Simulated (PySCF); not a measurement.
```xyz
7

C    -0.6808   -0.0643    0.0657
C     0.7467    0.3060   -0.1161
O     1.2168    1.3720   -0.3189
Cl    1.8080   -1.1143    0.0064
H    -1.3019    0.8240   -0.0204
H    -0.8165   -0.5232    1.0428
H    -0.9690   -0.7953   -0.6865
```

Geometry: GFN2-xTB.

Computed with CAM-B3LYP/def2-SVPD, SCF density, gas phase (PySCF).

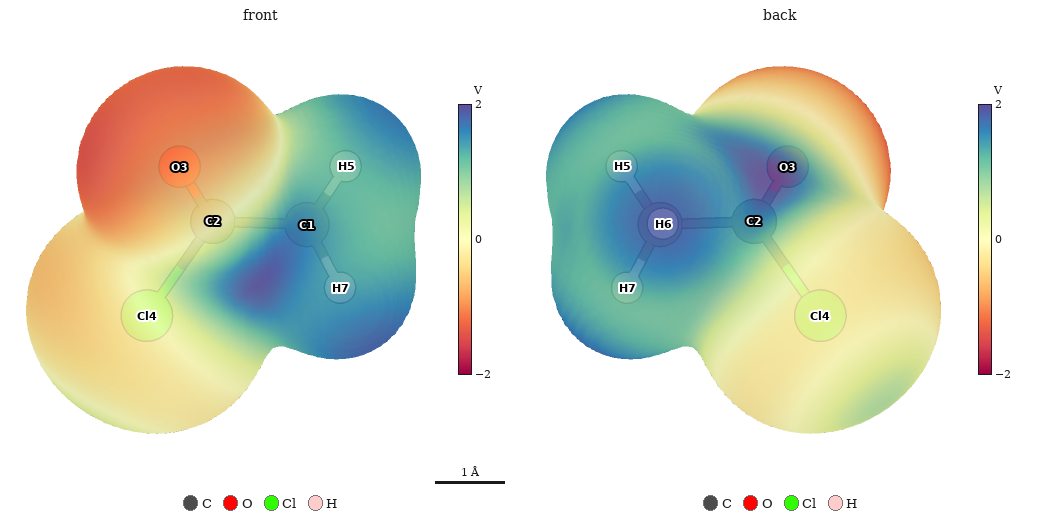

C₂H₃ClO (SMILES CC(=O)Cl). The electrostatic potential painted on the density surface at 0.004 e/bohr³, seen from the front and from behind; the colour scale runs from red (negative) to blue (positive).

Describe the electrostatic potential map.

Answer. The most negative region (about −1.4 V) lies over O3, the most positive (about +1.9 V) over the π face of C2. Cl4 shows a σ-hole: about +0.7 V at the tip opposite its bond, against about −0.3 V on its flanks. O3 is a likely acceptor of a hydrogen bond.

Run time: the TDDFT CAM-B3LYP/def2-SVPD run behind this (7 atoms in its input) needed 8.3 s on one thread of Arm Neoverse V1, with a peak memory of 0.48 GiB. The host was shared with other jobs, which can slow a run.
